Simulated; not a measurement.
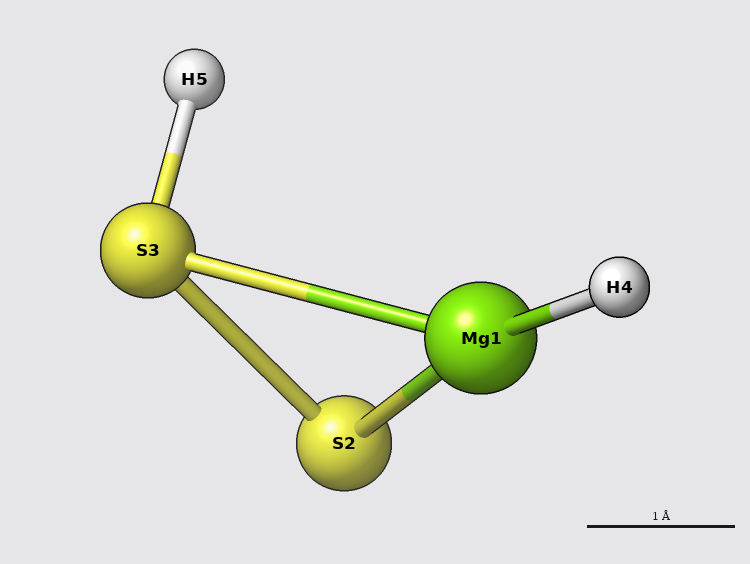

The view is orthographic, and the bar gives the scale. The geometry was computed by an optimisation with PBE0-D4/def2-TZVP. No frequency run is at hand to confirm it as a minimum.

Give an XYZ file in the frame of the picture: x to the right, y up, z towards the viewer, origin at the mean of the atomic positions.

```xyz
5
H2MgS2
Mg   0.84  -0.40   0.68
S   -0.09  -1.11  -1.33
S   -1.43   0.20  -0.39
H    1.78  -0.05   2.04
H   -1.11   1.36  -0.99
```

Timing: the PBE0-D4/def2-TZVP relaxation behind this (5 atoms in its input) needed 22 s of wall time on 2 threads of Arm Neoverse V2. The host was shared, and the program was a development build.
